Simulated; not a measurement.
# Stack of Sc2CF2 MXene under Ta2CO2 MXene, upper layer turned by 180° in a perpendicular field, part 2 of 4

Wanted: the out-of-plane response of the stack of Sc2CF2 MXene under Ta2CO2 MXene, upper layer turned by 180°. A positive field points along +c.

Plane-wave DFT, PBE-D3(BJ), built-in PAW.

So far. Step 2 (Relaxing the slab): The lattice constant a goes from 3.226 to 3.169 Å.

### Step 3. Atoms held, field 0

A sawtooth potential applies the field, turning back in the middle of the vacuum. With the dipole correction the typed value is the field outside the slab. The induced dipole is small, so the SCF threshold is tight.

The cell differs from the one that the last finished run ended in (c 55.235 → 29.846 Å).

input.yaml

```yaml
crystal:
  lattice:
    - [3.1693932652, 0.0, 0.0]
    - [-1.5846966326, 2.7447750822, 0.0]
    - [0.0, 0.0, 29.8463631427]
  atoms:
    - { symbol: F, position: [0.3333333333, 0.6666666667, 0.3015442772] }
    - { symbol: Sc, position: [0.6666666667, 0.3333333333, 0.3410305584] }
    - { symbol: C, position: [0.0, 0.0, 0.3838562839] }
    - { symbol: Sc, position: [0.3333333333, 0.6666666667, 0.4268212353] }
    - { symbol: F, position: [0.6666666667, 0.3333333333, 0.4655632085] }
    - { symbol: O, position: [0.0, 0.0, 0.5450066034] }
    - { symbol: Ta, position: [0.6666666667, 0.3333333333, 0.5804585003] }
    - { symbol: C, position: [0.3333333333, 0.6666666667, 0.6216676802] }
    - { symbol: Ta, position: [0.0, 0.0, 0.6629233834] }
    - { symbol: O, position: [0.6666666667, 0.3333333333, 0.6984557228] }
kpoints:
  mp_grid: { grid: [18, 18, 1] }
  band_path:
    path: [[0, 0, 0], [0.5, 0, 0], [0.33333333, 0.33333333, 0], [0, 0, 0]]
    npoints: 16
hamiltonian:
  xc: pbe
  dispersion: d3bj
scf:
  occupations: { method: fermi_dirac, width: 0.05 }
  convergence: { dr2_threshold: 1.0e-10 }
efield:
  axis: 3
  dipole_correction: true
  ramp_position: 0.97
  ramp_width: 0.06
  amplitude: 0
output:
  dos: { projected: true, e_range: [-6, 5] }
  bader: true
  write_potential: true
  write_density: true
  volumetric_format: npy
  elf: true
```

Launch:

```console
$ dft run input.yaml --threads 4 --pin off --max-ram 6144MiB --backend cpu --events-out ev --progress --plain --runs-dir out
```

Numbers of over 12 decimals in the logs are rounded to 6 here.

What it wrote:

```text
[...]
Crystal: 10 atoms, lattice volume = 259.642 Å³
Basis set: ecut = 420 eV, 5043 PW (Γ)
Bands: 51, of which v1, the nominal top of the filled ones, is band 41 counted from 1 (40 counted from 0)
Symmetry: 6 space group operations
[...]
k-points: 37 of 324 (time reversal used)
[...]
SCF iter   1: F=—  HF=-27402.050756 eV  |F-HF|=—  |Δ(HF+E_count)|=         —  Δρ=3.36e-3  dr2=4.12e-2  ethr=1.77e-3  p=-0.051 e·Å  D=-3.54e-2 V/Å  ΔV_dip=1.06 eV  dr2_dipole=1.25e-2  V_vac-E_F(+/−)=5.60/4.55 eV  ⟨swp⟩=7.0  Hψ=8188  notcnv=0  defer=32
efield: sawtooth ramp at fractional position 0.9700 (set: `efield.ramp_position`, or a place that a band, a saddle search or an elastic batch's reference lends), width 0.0600; the density the first Hamiltonian is built on has a dipole p = -0.051 e·Å; the dipole correction subtracts the counter field D = -3.54e-2 V/Å, which shifts the + side's vacuum level by +1.06 eV against the − side's; the planar-averaged density in the ramp window peaks in size at 1.5e-5 e/Å³
[...]
SCF iter   2: F=—  HF=-27402.524542 eV  |F-HF|=—  |Δ(HF+E_count)|=   4.74e-1  Δρ=1.72e-2  dr2=2.80e1  ethr=5.02e-5  p=0.067 e·Å  D=4.66e-2 V/Å  ΔV_dip=-1.39 eV  dr2_dipole=1.24e1  V_vac-E_F(+/−)=4.64/6.03 eV  ⟨swp⟩=3.5  Hψ=4377  notcnv=0  defer=104
[...]
SCF iter  20: F=-27402.044240 eV  HF=-27402.044240 eV  |F-HF|=6.55e-11  |Δ(HF+E_count)|=  1.46e-11  Δρ=3.46e-8  dr2=8.75e-12  ethr=1.00e-12  p=-0.019 e·Å  D=-1.34e-2 V/Å  ΔV_dip=0.40 eV  dr2_dipole=2.45e-12  V_vac-E_F(+/−)=5.41/5.01 eV  ⟨swp⟩=11.8  Hψ=5066  notcnv=0
SCF 1 converged in 20 iterations: F = -27402.044240 eV  dr2 = 8.75e-12
[...]
NSCF: frozen V_eff on 49 k-points
efield: sawtooth ramp at fractional position 0.9700 (kept from the solve that this one continues, or follows in the run), width 0.0600; the density the first Hamiltonian is built on has a dipole p = -0.019 e·Å; the dipole correction subtracts the counter field D = -1.34e-2 V/Å, which shifts the + side's vacuum level by +0.40 eV against the − side's; the planar-averaged density in the ramp window peaks in size at 1.9e-6 e/Å³
[...]
SCF converged after 20 iterations
Free energy (F): -27402.044240 eV
[...]
Internal energy: -27402.033948 eV  (E = F + TS)
E sigma→0 (E₀):  -27402.039094 eV
Entropy (-TS):   -0.010291 eV (-1.029 meV/atom)
Fermi energy:    2.999301 eV
Dipole field:    D = -0.013416 V/Å  (p = -0.019250 e·Å, saw-weighted, corrected)
Work function:   Φ+ = 5.4107 eV   Φ− = 5.0103 eV
Levels:          The Fermi level and band energies are counted from a zero that moves with the ramp; work functions are not
[...]
--- Band table (eV; the first three rows and the last of 37) ---
  k-point 0: bands = [... 37 lower, 1.1632, 2.3675, 2.3675, 2.9214, 2.9214, 3.3632, 4.7669, 4.7669, ... 6 higher]
  k-point 1: bands = [... 37 lower, 1.1878, 2.4513, 2.5643, 2.7917, 2.8975, 3.3942, 4.8071, 4.8134, ... 6 higher]
  k-point 2: bands = [... 37 lower, 1.2503, 2.3987, 2.4613, 2.8341, 2.9693, 3.6018, 4.9152, 4.9472, ... 6 higher]
  k-point 36: bands = [... 37 lower, 0.8964, 0.9041, 1.6289, 3.5590, 4.0816, 4.0845, 5.7603, 6.0998, ... 6 higher]
--- Bader charges: 10 sites ---
  site symbol  charge [e]  shift [e]
     0      F     -0.7884     0.0001
     1     Sc      1.7937     0.0001
     2      C     -2.0058     0.0000
     3     Sc      1.7969     0.0001
     4      F     -0.7889     0.0001
     5      O     -1.2199     0.0007
     6     Ta      2.2148     0.0006
     7      C     -2.0052     0.0027
     8     Ta      2.2179     0.0007
     9      O     -1.2151     0.0007
  estimated error of the sums over rays = 8.4e-4 e
```

Wall time 47 s (4 threads of Arm Neoverse V2, shared host); peak memory 1 GiB.

Numbers from this step:

```yaml
energy_at_zero_smearing: -27402.0391 eV
work_function_upper_face: 5.411 eV
work_function_lower_face: 5.010 eV
dipole_along_the_normal: -0.01925 e·Å
step_between_the_vacuum_levels: 0.4004 eV
```

Running mean over a fixed 2.5 Å (it still follows the layers) of the planar mean; the ramp of the sawtooth is left out. Table of electron's electrostatic potential energy less the Fermi level by z:

| z (Å) | electron's electrostatic potential energy less the Fermi level (eV) |
| --- | --- |
| 4 | 5.01 |
| 6 | 5.01 |
| 8 | 1.92 |
| 10 | -8.18 |
| 12 | -8.15 |
| 14 | -3.48 |
| 16 | -4.64 |
| 18 | -13.1 |
| 20 | -12.2 |
| 22 | 2.41 |
| 24 | 5.41 |
| 26 | 5.41 |

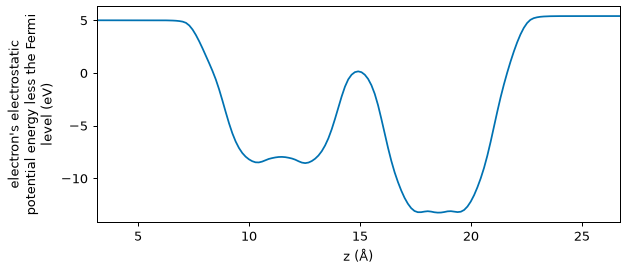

Electron's electrostatic potential energy less the Fermi level against z.

The density of states has structure finer than the step of the table below, so its rows give means over 0.5 eV, whole bins alone (the curve runs from -6 to 1.99 eV). Peaks (eV: height): -5.92: 38.2, -5.81: 31.5, -5.61: 12.3, -5.39: 11.6, -1.37: 30.8, 1.69: 8.36, 1.97: 9.33.

The density of states by energy, zero at the Fermi level; means over each step:

| energy (eV) | density of states (states/eV a cell) |
| --- | --- |
| -5.5 | 7.29 |
| -5.0 | 4.83 |
| -4.5 | 2.93 |
| -4.0 | 3.45 |
| -3.5 | 2.62 |
| -3.0 | 2.47 |
| -2.5 | 2.79 |
| -2.0 | 1.46 |
| -1.5 | 6.24 |
| -1.0 | 2.64 |
| -0.5 | 3.80 |
| 0.0 | 1.23 |
| 0.5 | 1.20 |
| 1.0 | 2.37 |
| 1.5 | 3.05 |

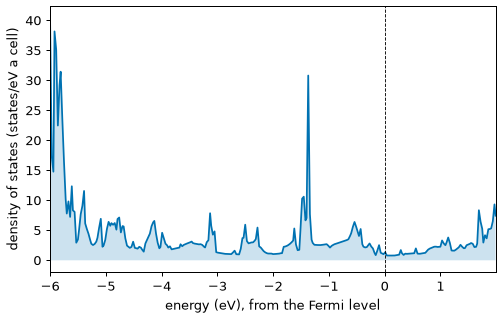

Density of states, plotted against energy.

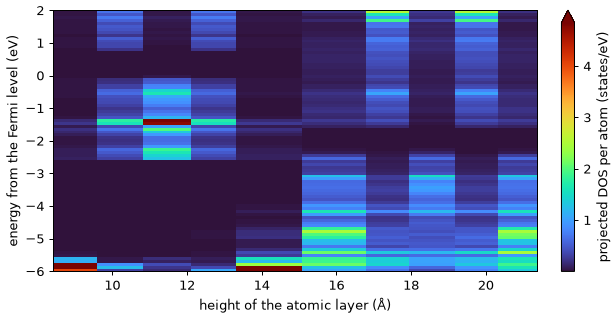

Projected DOS per atom over height of the atomic layer and energy from the Fermi level. Layers: F Sc C Sc F O Ta C Ta O from below.

The electronic bands at the labelled points (eV, zero at the Fermi level):

| point | band 38 | band 39 | band 40 | band 41 | band 42 | band 43 | band 44 | band 45 |
| --- | --- | --- | --- | --- | --- | --- | --- | --- |
| Γ | -1.84 | -0.63 | -0.63 | -0.08 | -0.08 | 0.36 | 1.77 | 1.77 |
| M | -2.59 | -1.59 | -1.34 | -0.49 | 0.73 | 1.66 | 2.48 | 2.80 |
| K | -2.10 | -2.10 | -1.37 | 0.56 | 1.08 | 1.09 | 2.76 | 3.10 |
| Γ | -1.84 | -0.63 | -0.63 | -0.08 | -0.08 | 0.36 | 1.77 | 1.77 |

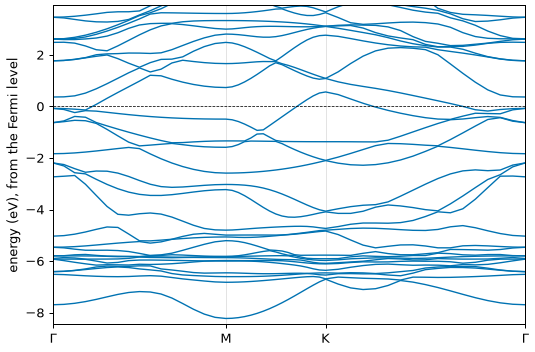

Electronic bands along the path.

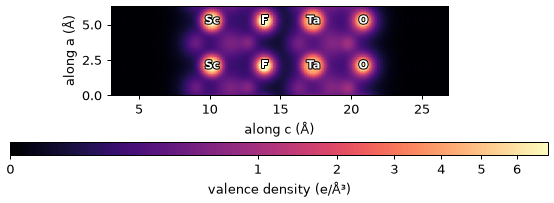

Valence density in the ca plane at fractional y = 0.333, with atoms of Sc and F and Ta and O within 0.2 Å of it. It is the smooth field of the valence electrons, not physical close to the nuclei. The colour scale is stretched toward low values. The far vacuum is left out of the map.

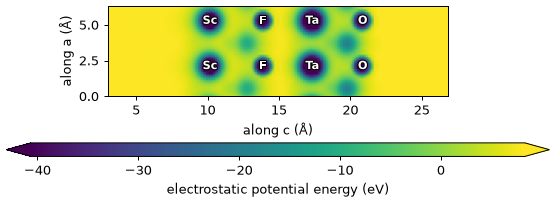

Electrostatic potential energy in the ca plane at fractional y = 0.333, with atoms of Sc and F and Ta and O within 0.2 Å of it. With pseudopotentials it is smooth inside the atoms' cores, unlike the true potential. The far vacuum is left out of the map.

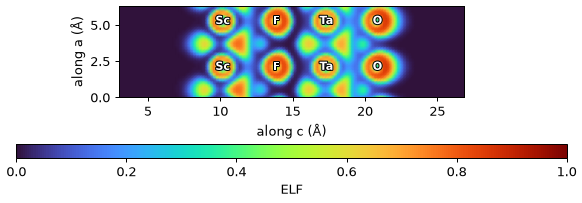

ELF in the ca plane at fractional y = 0.333, with atoms of Sc and F and Ta and O within 0.2 Å of it. It is the smooth field of the valence electrons, not physical close to the nuclei. The far vacuum is left out of the map.

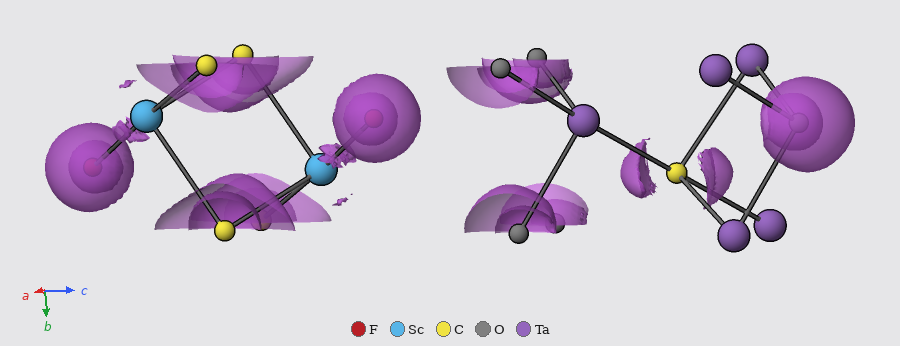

Surface of ELF = 0.78. Bonds to atoms that aren't drawn are left out.

The work function of the upper face is 5.41 eV.

### Step 4. Single point, field 0.05 V/Å

input.yaml, as its differences from that of step 3:

```diff
@@ -32,6 +32,4 @@
   ramp_width: 0.06
-  amplitude: 0
+  amplitude: 0.05
 output:
-  dos: { projected: true, e_range: [-6, 5] }
-  bader: true
   write_potential: true
@@ -39,2 +37 @@
   volumetric_format: npy
-  elf: true
```

What it wrote:

```text
[...]
Crystal: 10 atoms, lattice volume = 259.642 Å³
Basis set: ecut = 420 eV, 5043 PW (Γ)
Bands: 51, of which v1, the nominal top of the filled ones, is band 41 counted from 1 (40 counted from 0)
Symmetry: 6 space group operations
[...]
k-points: 37 of 324 (time reversal used)
[...]
k-point 0: bands = [... 37 lower, 1.1613, 2.3808, 2.3808, 2.9214, 2.9214, 3.3773, 4.7805, 4.7805, ... 6 higher]
  k-point 1: bands = [... 37 lower, 1.1858, 2.4647, 2.5776, 2.7917, 2.8975, 3.4082, 4.8207, 4.8271, ... 6 higher]
  k-point 2: bands = [... 37 lower, 1.2484, 2.4115, 2.4622, 2.8343, 2.9828, 3.6158, 4.9291, 4.9607, ... 6 higher]
  k-point 36: bands = [... 37 lower, 0.8964, 0.9050, 1.6286, 3.5726, 4.0966, 4.0973, 5.7581, 6.1131, ... 6 higher]
[key lines of the parts left out:]
SCF converged after 23 iterations
Free energy (F): -27402.044007 eV
Fermi energy:    3.011144 eV
Dipole field:    D = 0.006916 V/Å  (p = 0.009924 e·Å, saw-weighted, corrected)
```

Run time: 30 s. Hardware: 4 threads; peak memory 0.99 GiB; 2 min of CPU time.

The dipole is 0.00992 e·Å, 0.0292 e·Å from its value without field.

### Step 5. Single point, field -0.05 V/Å

input.yaml, as its differences from that of step 4:

```diff
@@ -32,3 +32,3 @@
   ramp_width: 0.06
-  amplitude: 0.05
+  amplitude: -0.05
 output:
```

What it wrote:

```text
[...]
Crystal: 10 atoms, lattice volume = 259.642 Å³
Basis set: ecut = 420 eV, 5043 PW (Γ)
Bands: 51, of which v1, the nominal top of the filled ones, is band 41 counted from 1 (40 counted from 0)
Symmetry: 6 space group operations
[...]
k-points: 37 of 324 (time reversal used)
[...]
k-point 0: bands = [... 37 lower, 1.1643, 2.3549, 2.3549, 2.9205, 2.9205, 3.3499, 4.7541, 4.7541, ... 6 higher]
  k-point 1: bands = [... 37 lower, 1.1889, 2.4385, 2.5516, 2.7908, 2.8965, 3.3809, 4.7943, 4.8005, ... 6 higher]
  k-point 2: bands = [... 37 lower, 1.2514, 2.3862, 2.4598, 2.8330, 2.9566, 3.5886, 4.9020, 4.9344, ... 6 higher]
  k-point 36: bands = [... 37 lower, 0.8954, 0.9023, 1.6283, 3.5460, 4.0674, 4.0724, 5.7616, 6.0873, ... 6 higher]
[key lines of the parts left out:]
SCF converged after 22 iterations
Free energy (F): -27402.045933 eV
Fermi energy:    2.988243 eV
Dipole field:    D = -0.033812 V/Å  (p = -0.048515 e·Å, saw-weighted, corrected)
```

Run time: 30 s. Hardware: 4 threads; peak memory 0.99 GiB.

The dipole is -0.0485 e·Å, -0.0293 e·Å from its value without field.

### Step 6. Atoms held, field 0.1 V/Å

input.yaml, as its differences from that of step 5:

```diff
@@ -32,3 +32,3 @@
   ramp_width: 0.06
-  amplitude: -0.05
+  amplitude: 0.1
 output:
```

What it wrote:

```text
[...]
Crystal: 10 atoms, lattice volume = 259.642 Å³
Basis set: ecut = 420 eV, 5043 PW (Γ)
Bands: 51, of which v1, the nominal top of the filled ones, is band 41 counted from 1 (40 counted from 0)
Symmetry: 6 space group operations
[...]
k-points: 37 of 324 (time reversal used)
[...]
k-point 0: bands = [... 37 lower, 1.1582, 2.3952, 2.3952, 2.9201, 2.9201, 3.3924, 4.7951, 4.7951, ... 6 higher]
  k-point 1: bands = [... 37 lower, 1.1828, 2.4793, 2.5921, 2.7904, 2.8962, 3.4233, 4.8353, 4.8418, ... 6 higher]
  k-point 2: bands = [... 37 lower, 1.2453, 2.4246, 2.4627, 2.8331, 2.9973, 3.6308, 4.9441, 4.9753, ... 6 higher]
  k-point 36: bands = [... 37 lower, 0.8951, 0.9045, 1.6270, 3.5874, 4.1112, 4.1126, 5.7546, 6.1273, ... 6 higher]
[key lines of the parts left out:]
SCF converged after 22 iterations
Free energy (F): -27402.045230 eV
Fermi energy:    3.024145 eV
Dipole field:    D = 0.027164 V/Å  (p = 0.038977 e·Å, saw-weighted, corrected)
```

Run time: 31 s. Hardware: 4 threads; peak memory 0.99 GiB; 2 min of CPU time.

The dipole is 0.0390 e·Å, 0.0582 e·Å from its value without field.

### Step 7. Atoms held, field 0.2 V/Å

input.yaml, as its differences from that of step 6:

```diff
@@ -32,3 +32,3 @@
   ramp_width: 0.06
-  amplitude: 0.1
+  amplitude: 0.2
 output:
```

What it wrote:

```text
[...]
Crystal: 10 atoms, lattice volume = 259.642 Å³
Basis set: ecut = 420 eV, 5043 PW (Γ)
Bands: 51, of which v1, the nominal top of the filled ones, is band 41 counted from 1 (40 counted from 0)
Symmetry: 6 space group operations
[...]
k-points: 37 of 324 (time reversal used)
[...]
k-point 0: bands = [... 37 lower, 1.1458, 2.4303, 2.4303, 2.9103, 2.9103, 3.4290, 4.8308, 4.8308, ... 6 higher]
  k-point 1: bands = [... 37 lower, 1.1704, 2.5147, 2.6274, 2.7806, 2.8865, 3.4597, 4.8710, 4.8777, ... 6 higher]
  k-point 2: bands = [... 37 lower, 1.2326, 2.4399, 2.4736, 2.8237, 3.0328, 3.6671, 4.9802, 5.0109, ... 6 higher]
  k-point 36: bands = [... 37 lower, 0.8852, 0.8965, 1.6167, 3.6232, 4.1451, 4.1512, 5.7409, 6.1621, ... 6 higher]
[key lines of the parts left out:]
SCF converged after 21 iterations
Free energy (F): -27402.052010 eV
Fermi energy:    3.056811 eV
Dipole field:    D = 0.067202 V/Å  (p = 0.096427 e·Å, saw-weighted, corrected)
```

Elapsed: 31 s, on 4 threads; peak memory 0.99 GiB; 2 min of CPU time.

The dipole is 0.0964 e·Å, 0.116 e·Å from its value without field.

### Step 8. Atoms held, field 0.3 V/Å

input.yaml, as its differences from that of step 7:

```diff
@@ -32,4 +32,6 @@
   ramp_width: 0.06
-  amplitude: 0.2
+  amplitude: 0.3
 output:
+  dos: { projected: true, e_range: [-6, 5] }
+  bader: true
   write_potential: true
@@ -37 +39,2 @@
   volumetric_format: npy
+  elf: true
```

What it wrote:

```text
[...]
Crystal: 10 atoms, lattice volume = 259.642 Å³
Basis set: ecut = 420 eV, 5043 PW (Γ)
Bands: 51, of which v1, the nominal top of the filled ones, is band 41 counted from 1 (40 counted from 0)
Symmetry: 6 space group operations
[...]
k-points: 37 of 324 (time reversal used)
[...]
--- Bader charges: 10 sites ---
  site symbol  charge [e]  shift [e]
     0      F     -0.7942     0.0001
     1     Sc      1.7881     0.0001
     2      C     -2.0080     0.0000
     3     Sc      1.7987     0.0001
     4      F     -0.7879     0.0001
     5      O     -1.2218     0.0007
     6     Ta      2.2126     0.0006
     7      C     -2.0051     0.0027
     8     Ta      2.2238     0.0007
     9      O     -1.2062     0.0007
  estimated error of the sums over rays = 8.5e-4 e
[key lines of the parts left out:]
SCF converged after 22 iterations
Free energy (F): -27402.064442 eV
Fermi energy:    3.113069 eV
Dipole field:    D = 0.105650 V/Å  (p = 0.151594 e·Å, saw-weighted, corrected)
```

Elapsed: 56 s, on 4 threads; peak memory 1 GiB; 3.7 min of CPU time.

The dipole is 0.152 e·Å, 0.171 e·Å from its value without field.

### Step 9. Response, atoms held

This step: plane-wave DFT, PBE-D3(BJ), built-in PAW; response to a field along the normal, atoms held.

The dipoles give the slope, and the difference of two potentials shows where the field is screened.

Numbers from this step:

| Property | Result |
| --- | --- |
| equivalent conductor thickness p/(ε₀AE) | 12.13 Å |
| distance between the outer atoms | 11.85 Å |

Table of dipole of the cell by applied field:

| applied field (V/Å) | dipole of the cell (e·Å) |
| --- | --- |
| -0.050 | -0.0485 |
| 0.000 | -0.0192 |
| 0.050 | 0.00992 |
| 0.100 | 0.0390 |
| 0.200 | 0.0964 |
| 0.300 | 0.152 |

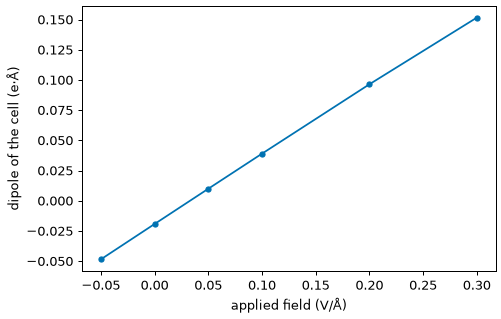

Dipole of the cell, plotted against applied field.

Local field over the applied field, running mean. From the potentials at -0.05 and 0.05 V/Å; running mean over 2.5 Å. The local field over applied field by z:

| z (Å) | local field over applied field |
| --- | --- |
| 6 | 0.995 |
| 8 | 0.743 |
| 10 | 0.228 |
| 12 | 0.00826 |
| 14 | 0.0570 |
| 16 | 0.0451 |
| 18 | 0.00471 |
| 20 | 0.116 |
| 22 | 0.717 |
| 24 | 0.995 |

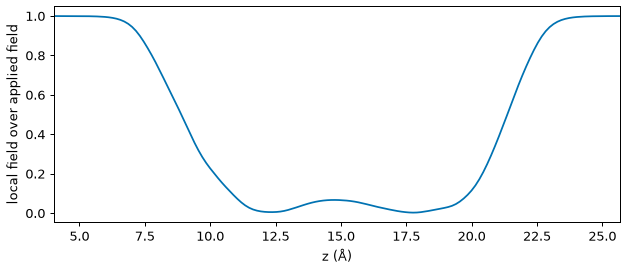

Local field over applied field, plotted against z.

The induced electron density oscillates, so the rows of the table below give means over windows of 2 Å about each position, cut where the curve ends. Its maxima inside the range that stand out by 2 % of the span (Å: e/Å³ per V/Å): 8.4: 0.00322, 9.1: 0.00163, 10.1: 0.00173, 11.5: 9.8e-4, 14.0: -2.9e-5, 15.7: 4.0e-4, 16.6: 4.0e-4, 18.1: 3.1e-4, 20.0: -1.2e-4, 20.9: -0.00159. Its minima: 9.0: 0.0012, 9.6: 6.2e-5, 11.0: 3.1e-4, 12.7: -4.4e-4, 14.5: -3.2e-4, 16.3: 1.5e-4, 17.5: -1.5e-4, 19.1: -5.2e-4, 20.6: -0.00199, 21.5: -0.00368.

Electrons, planar mean, per unit field. Table of induced electron density by z; means over each step:

| z (Å) | induced electron density (e/Å³ per V/Å) |
| --- | --- |
| 6 | 4.3e-5 |
| 8 | 0.00161 |
| 10 | 9.7e-4 |
| 12 | 6.2e-5 |
| 14 | -1.7e-4 |
| 16 | 2.5e-4 |
| 18 | -4.8e-5 |
| 20 | -7.6e-4 |
| 22 | -0.00191 |
| 24 | -4.7e-5 |

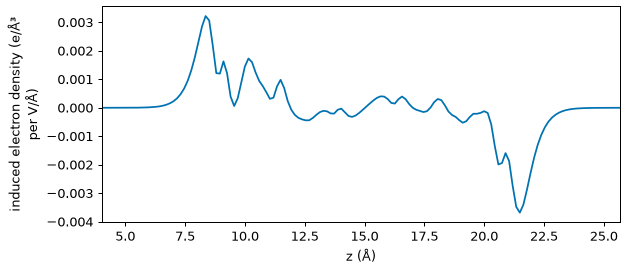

Induced electron density against z.

By hand: between -0.05 and 0.05 V/Å the dipole changes by 0.05844 e·Å, a slope of 0.5844 e·Å²/V. A perfect conductor of thickness t has p = ε₀AEt, so t = 180.95 × 0.5844 / 8.699 = 12.16 Å (e/ε₀ = 180.95 V·Å, A in Å²).

The induced dipole is that of a conductor 12.13 Å thick.

(Part 2 of 4 ends here.)

[Logs are printed without paths, hosts, clocks, repeated set-up lines and the standing remarks that a program may print on its own settings, such as how far it seeks lower states.]

[Hosts, paths, dates, database ids (printed as entryN), source tags and the programs' standing remarks are cut or masked in the printed files.]

[Maps of the electrostatic potential energy from the program leave out the sawtooth potential of an applied field or a dipole correction, so their vacuum need not be flat; planar profiles and work functions include it.]
